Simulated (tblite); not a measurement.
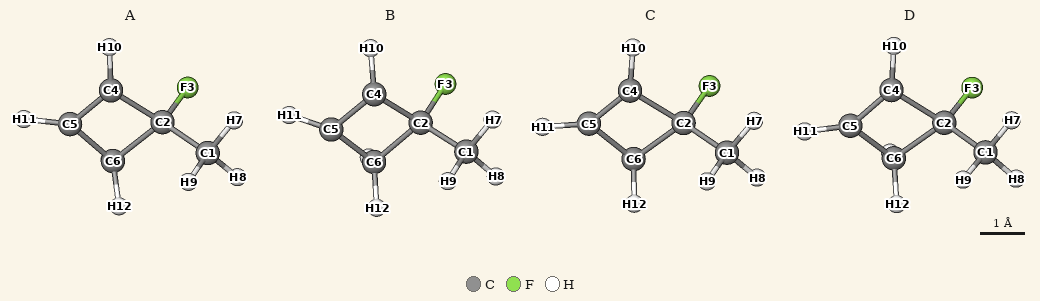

4 geometries from one relaxation of C₅H₇F (charge +1, multiplicity 2), in shuffled order. Style: ball-and-stick. Shown at a tilt.

Level of theory: GFN2-xTB geometry optimisation, gas phase (tblite 0.8.0). 

### Put them in the order of the run, from the start to the converged end.

B, A, C, D. They are steps 0, 8, 21, 49, at +0.650 eV, +0.118 eV, +0.024 eV relative to the last. An H atom moves most after the best rigid fit: 0.58 Å. By element the largest moves are H 0.58 Å, C 0.24 Å, F 0.18 Å. Among the contacts that change: C–C 1.469 → 1.555 Å, C–C 1.417 → 1.332 Å, C–C 1.460 → 1.501 Å, C–C 1.535 → 1.574 Å. Bond angles that change, for instance: C–C–H 125.3° → 136.8°, C–C–H 125.6° → 137.0°, C–C–C 87.7° → 80.5°. Over 49 geometry steps the energy falls by 0.650 eV. Cost: 0.18 s on 1 thread of Arm Neoverse V2, on a shared host.
